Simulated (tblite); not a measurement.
**One shape, several levels: B2AsH5O (SMILES BOB[AsH2])**

Wanted: a comparison of 3 runs (GFN2-xTB, GFN1-xTB, IPEA1-xTB) of B2AsH5O. The job is set up through a Python script.

Program for the calculation: tblite 0.8.0.

**1. The molecule**

The species is B2AsH5O (9 atoms), meant as a singlet with charge 0. SMILES: `BOB[AsH2]`. The shape comes from GFN2-xTB, which is rough for such elements, and wasn't checked as a minimum. This is one conformer, not always the lowest.

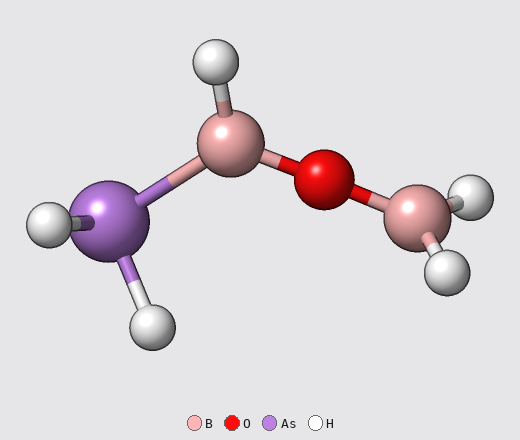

Viewed from a chosen angle; boron pink, oxygen red, arsenic purple, hydrogen white.

**2. A calculation of the kind “dissociation” at GFN2-xTB (run 1)**

The input, job.py:

```python
# GFN2-xTB bond snapping energies
import json
import numpy as np
from tblite.interface import Calculator

symbols = ["B", "O", "B", "As", "H", "H", "H", "H", "H"]
numbers = np.array([5, 8, 5, 33, 1, 1, 1, 1, 1])
positions = np.array([  # bohr
    [-0.002589, 3.597679, 0.521111],
    [0.444615, 1.199069, 0.778510],
    [0.828324, -1.200997, 1.005467],
    [-1.619873, -3.800258, -0.508809],
    [-1.252284, 4.642452, 2.043059],
    [0.852304, 4.687692, -1.225204],
    [2.607104, -1.909871, 2.167251],
    [0.438360, -5.034627, -2.033175],
    [-2.295979, -2.181122, -2.748210],
])

def run(atoms, charge, uhf):
    calculator = Calculator("GFN2-xTB", numbers[atoms], positions[atoms], charge=charge, uhf=uhf)
    calculator.set("verbosity", 0)
    calculator.add("spin-polarization", 1.0)
    return calculator.singlepoint()

wfn = run(list(range(len(numbers))), 0, 0)
a, b = [0, 1, 2, 3, 4, 5, 6, 7], [8]  # atoms on either side of the bond
channels = [[0, 1, 0, 1], [1, 0, -1, 0]]  # charge and unpaired electrons of a, then of b
print(f"whole molecule: E = {wfn.get('energy'):.8f} Eh")
print("fragment a:", " ".join(symbols[i] for i in a), "  fragment b:", " ".join(symbols[i] for i in b))
de = []
for qa, na, qb, nb in channels:
    ea, eb = run(a, qa, na).get("energy"), run(b, qb, nb).get("energy")
    de.append(float(ea + eb - wfn.get("energy")))
    print(f"a({qa:+d}, {na}) + b({qb:+d}, {nb}): E(a) = {ea:.6f}, E(b) = {eb:.6f} Eh, snapping energy {de[-1] * 27.211386:.3f} eV")
out = {k: np.asarray(wfn.get(k)).tolist() for k in ("energy", "gradient", "charges", "dipole", "orbital-energies", "orbital-occupations")}
out.update(symbols=symbols, positions=(positions * 0.529177210903).tolist(), snap=de)
json.dump(out, open("results.json", "w"))
```

Launch:

```sh
$ python job.py
```

The program printed:

```text
whole molecule: E = -11.52851410 Eh
fragment a: B O B As H H H H   fragment b: H
a(+0, 1) + b(+0, 1): E(a) = -10.988505, E(b) = -0.429295 Eh, snapping energy 3.013 eV
a(+1, 0) + b(-1, 0): E(a) = -10.539134, E(b) = -0.610747 Eh, snapping energy 10.303 eV
```

Run time: 0.41 s. Hardware: 1 thread of Intel Xeon at 2.50GHz (Skylake/Cascade Lake), shared host.

**3. A calculation of the kind “dissociation” at GFN1-xTB (run 2)**

The input, xtb_job.py:

```python
# GFN1-xTB bond snapping energies
import json
import numpy as np
from tblite.interface import Calculator

symbols = ["B", "O", "B", "As", "H", "H", "H", "H", "H"]
numbers = np.array([5, 8, 5, 33, 1, 1, 1, 1, 1])
positions = np.array([
    [-0.001370, 1.903810, 0.275760],
    [0.235280, 0.634520, 0.411970],
    [0.438330, -0.635540, 0.532070],
    [-0.857200, -2.011010, -0.269250],
    [-0.662680, 2.456680, 1.081140],
    [0.451020, 2.480620, -0.648350],
    [1.379620, -1.010660, 1.146860],
    [0.231970, -2.664210, -1.075910],
    [-1.214980, -1.154200, -1.454290],
]) / 0.52917721  # angstrom to bohr

def run(atoms, charge, uhf):
    xtb = Calculator("GFN1-xTB", numbers[atoms], positions[atoms], charge=charge, uhf=uhf)
    xtb.set("verbosity", 0)
    return xtb.singlepoint()

res = run(list(range(len(numbers))), 0, 0)
a, b = [0, 1, 2, 3, 4, 6, 7, 8], [5]  # atoms on either side of the bond
channels = [[0, 1, 0, 1], [1, 0, -1, 0]]  # charge and unpaired electrons of a, then of b
print(f"whole molecule: E = {res.get('energy'):.8f} Eh")
print("fragment a:", " ".join(symbols[i] for i in a), "  fragment b:", " ".join(symbols[i] for i in b))
de = []
for qa, na, qb, nb in channels:
    ea, eb = run(a, qa, na).get("energy"), run(b, qb, nb).get("energy")
    de.append(float(ea + eb - res.get("energy")))
    print(f"a({qa:+d}, {na}) + b({qb:+d}, {nb}): E(a) = {ea:.6f}, E(b) = {eb:.6f} Eh, snapping energy {de[-1] * 27.211386:.3f} eV")
out = {k: np.asarray(res.get(k)).tolist() for k in ("energy", "gradient", "charges", "dipole", "orbital-energies", "orbital-occupations")}
out.update(symbols=symbols, positions=(positions * 0.529177210903).tolist(), snap=de)
json.dump(out, open("results.json", "w"))
```

Launch:

```sh
$ python xtb_job.py
```

The program printed:

```text
whole molecule: E = -12.59818052 Eh
fragment a: B O B As H H H H   fragment b: H
a(+0, 1) + b(+0, 1): E(a) = -11.992214, E(b) = -0.401429 Eh, snapping energy 5.566 eV
a(+1, 0) + b(-1, 0): E(a) = -11.540888, E(b) = -0.567809 Eh, snapping energy 13.320 eV
```

It took 0.34 s on 1 thread of Intel Xeon at 2.50GHz (Skylake/Cascade Lake), shared host.

**4. A calculation of the kind “dissociation” at IPEA1-xTB (run 3)**

The input, molecule.sdf:

```

     RDKit          3D

  9  8  0  0  0  0  0  0  0  0999 V2000
   -0.0014    1.9038    0.2758 B   0  0  0  0  0  0  0  0  0  0  0  0
    0.2353    0.6345    0.4120 O   0  0  0  0  0  0  0  0  0  0  0  0
    0.4383   -0.6355    0.5321 B   0  0  0  0  0  0  0  0  0  0  0  0
   -0.8572   -2.0110   -0.2692 As  0  0  0  0  0  3  0  0  0  0  0  0
   -0.6627    2.4567    1.0811 H   0  0  0  0  0  0  0  0  0  0  0  0
    0.4510    2.4806   -0.6484 H   0  0  0  0  0  0  0  0  0  0  0  0
    1.3796   -1.0107    1.1469 H   0  0  0  0  0  0  0  0  0  0  0  0
    0.2320   -2.6642   -1.0759 H   0  0  0  0  0  0  0  0  0  0  0  0
   -1.2150   -1.1542   -1.4543 H   0  0  0  0  0  0  0  0  0  0  0  0
  2  1  1  0
  3  2  1  0
  4  3  1  0
  5  1  1  0
  6  1  1  0
  7  3  1  0
  8  4  1  0
  9  4  1  0
M  END
$$$$
```

The input, xtb_job.py:

```python
# IPEA1-xTB bond snapping energies
import json
import numpy as np
from tblite.interface import Calculator
from rdkit import Chem

mol = Chem.MolFromMolFile("molecule.sdf", removeHs=False, sanitize=False)
symbols = [a.GetSymbol() for a in mol.GetAtoms()]
numbers = np.array([a.GetAtomicNum() for a in mol.GetAtoms()])
positions = mol.GetConformer().GetPositions() / 0.529177210903

def run(atoms, charge, uhf):
    calculator = Calculator("IPEA1-xTB", numbers[atoms], positions[atoms], charge=charge, uhf=uhf)
    calculator.set("verbosity", 0)
    calculator.add("spin-polarization", 1.0)
    return calculator.singlepoint()

wfn = run(list(range(len(numbers))), 0, 0)
a, b = [2, 3, 6, 7, 8], [0, 1, 4, 5]  # atoms on either side of the bond
channels = [[0, 1, 0, 1], [1, 0, -1, 0], [-1, 0, 1, 0]]  # charge and unpaired electrons of a, then of b
print(f"whole molecule: E = {wfn.get('energy'):.8f} Eh")
print("fragment a:", " ".join(symbols[i] for i in a), "  fragment b:", " ".join(symbols[i] for i in b))
de = []
for qa, na, qb, nb in channels:
    ea, eb = run(a, qa, na).get("energy"), run(b, qb, nb).get("energy")
    de.append(float(ea + eb - wfn.get("energy")))
    print(f"a({qa:+d}, {na}) + b({qb:+d}, {nb}): E(a) = {ea:.6f}, E(b) = {eb:.6f} Eh, snapping energy {de[-1] * 2625.4996:.3f} kJ/mol")
out = {k: np.asarray(wfn.get(k)).tolist() for k in ("energy", "gradient", "charges", "dipole", "orbital-energies", "orbital-occupations")}
out.update(symbols=symbols, positions=(positions * 0.529177210903).tolist(), snap=de)
json.dump(out, open("results.json", "w"))
```

Launch:

```sh
$ python xtb_job.py
```

The program printed:

```text
whole molecule: E = -13.66183181 Eh
fragment a: B As H H H   fragment b: B O H H
a(+0, 1) + b(+0, 1): E(a) = -5.943125, E(b) = -7.395944 Eh, snapping energy 847.412 kJ/mol
a(+1, 0) + b(-1, 0): E(a) = -5.460789, E(b) = -7.724986 Eh, snapping energy 1249.889 kJ/mol
a(-1, 0) + b(+1, 0): E(a) = -6.184095, E(b) = -6.782995 Eh, snapping energy 1824.045 kJ/mol
```

Wall time 0.68 s (1 thread of Intel Xeon at 2.50GHz (Skylake/Cascade Lake), shared host).

**5. All runs side by side**

| run | level | spin polarization | energy (Eh) | dipole moment (D) | HOMO energy (eV) | LUMO energy (eV) | wall time |
| --- | --- | --- | --- | --- | --- | --- | --- |
| 1 | GFN2-xTB | 1 | -11.528514 | 1.55 | -10.04 | -5.81 | 0.41 s |
| 2 | GFN1-xTB | – | -12.598181 | 0.70 | -10.51 | -6.27 | 0.34 s |
| 3 | IPEA1-xTB | 1 | -13.661832 | 0.46 | -12.04 | -7.43 | 0.68 s |

**6. Summary of results**

| quantity | value |
| --- | --- |
| run 3: total energy | -13.66183 Eh |
| run 3: dipole moment | 0.46 D |
| run 3: HOMO energy | -12.04 eV |
| run 3: LUMO energy | -7.43 eV |
| run 3: HOMO–LUMO gap | 4.61 eV |
| run 3: largest force on an atom | 2.291 eV/Å |

What this shows: The dipole moment runs from 0.46 D (IPEA1-xTB) to 1.55 D (GFN2-xTB). The HOMO–LUMO gap runs from 4.23 eV (GFN2-xTB) to 4.61 eV (IPEA1-xTB). All runs together took 1.4 s, the longest 0.68 s.
